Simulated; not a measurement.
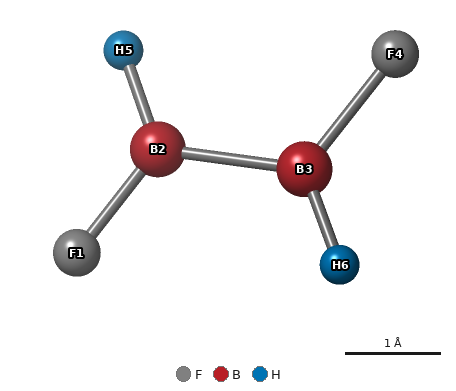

Starting structure of B₂H₂F₂. The picture is a ball-and-stick view, seen at a tilt.

The run was meant to prepare an end point of a later path (hydrogen shift) calculation, from a guessed geometry; whether the relaxed structure still is that end point isn't judged here.

The calculation used RKS B3LYP/def2-SVP.

Input
```yaml
crystal:
  periodic: [false, false, false]
  atoms:
    - { symbol: F, position_ang: [-1.4741, 0.9509, -0.8097] }
    - { symbol: B, position_ang: [-0.1848, 0.7162, -0.3644] }
    - { symbol: B, position_ang: [0.133, -0.7299, 0.3428] }
    - { symbol: F, position_ang: [1.5814, -0.9974, 0.811] }
    - { symbol: H, position_ang: [0.6705, 1.5205, -0.5206] }
    - { symbol: H, position_ang: [-0.684, -1.5242, 0.4948] }
basis:
  gaussian: { orbitals: def2-SVP }
hamiltonian:
  xc: b3lyp
relax:
  f_tol: 0.02
  max_steps: 50
output:
  orbitals: {}
```

Command:
```bash
dft run input.yaml --threads 1 --pin off --max-ram 2048MiB --backend cpu --events-out ev --progress --plain --runs-dir out
```

Question: Predict the outcome.

Answer: F1 moves most after the best rigid fit: 0.86 Å. Largest moves by element: F 0.86 Å, H 0.81 Å, B 0.08 Å. Some distances before and after: B3–F4 1.546 → 1.329 Å, B2–B3 1.641 → 1.718 Å, B3–H6 1.150 → 1.215 Å, F1–B2 1.384 → 1.329 Å. Bond angles that change, for instance: F1–B2–H5 121.0° → 115.8°, F4–B3–H6 120.4° → 115.8°, B2–B3–F4 117.7° → 121.0°. Among other motions, groups turn about B2–B3 by about 85°. The energy falls by 97.9 kJ/mol in 23 accepted moves (26 points after the start). Largest force component: 5.3 eV/Å at the start, 0.01 eV/Å at the end. The line search rejected the trial steps at points 10, 19, 21 of the run, counted from 0. The forces were under the threshold at step 5 (counted from 0), but the run went on from there.

The structure at the end:

```xyz
6

F    -1.2986    1.3837   -0.0846
B    -0.1845    0.7306   -0.3978
B     0.2052   -0.7653    0.3522
F     1.0150   -0.8128    1.4047
H     0.4991    1.2382   -1.2650
H    -0.1942   -1.8383   -0.0555
```

After the run, drawn alike:

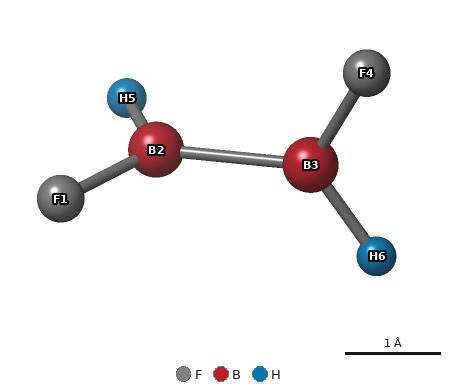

Run time: the B3LYP/def2-SVP relaxation behind this (6 atoms in its input) needed 38 s (wall time) on one thread of Intel Xeon Platinum 8488C (Sapphire Rapids), with a peak memory of 0.15 GiB. The host was shared, so the time is rough. The program was a development build.
